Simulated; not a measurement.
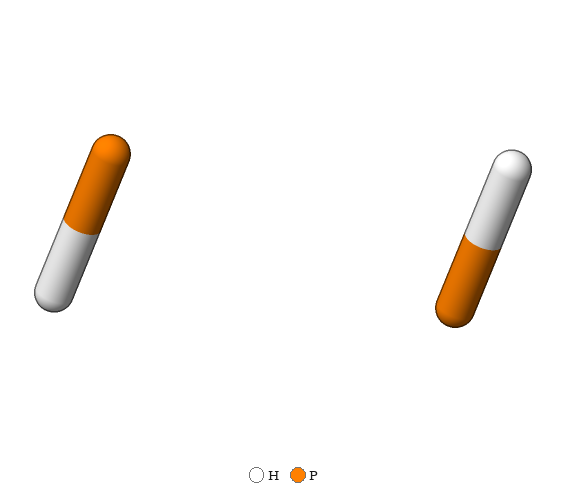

The picture comes from a calculation with the program.

A stick model of a molecule.

Geometry: a fixed input geometry, not necessarily a minimum.

### What is the molecular formula?

P₂H₂, 4 atoms: 2 phosphorus and 2 hydrogen. Judged by distances it falls into 2 fragments: PH, PH.

### How many bonds of each kind are drawn?

2 P–H. Sticks follow a distance rule.
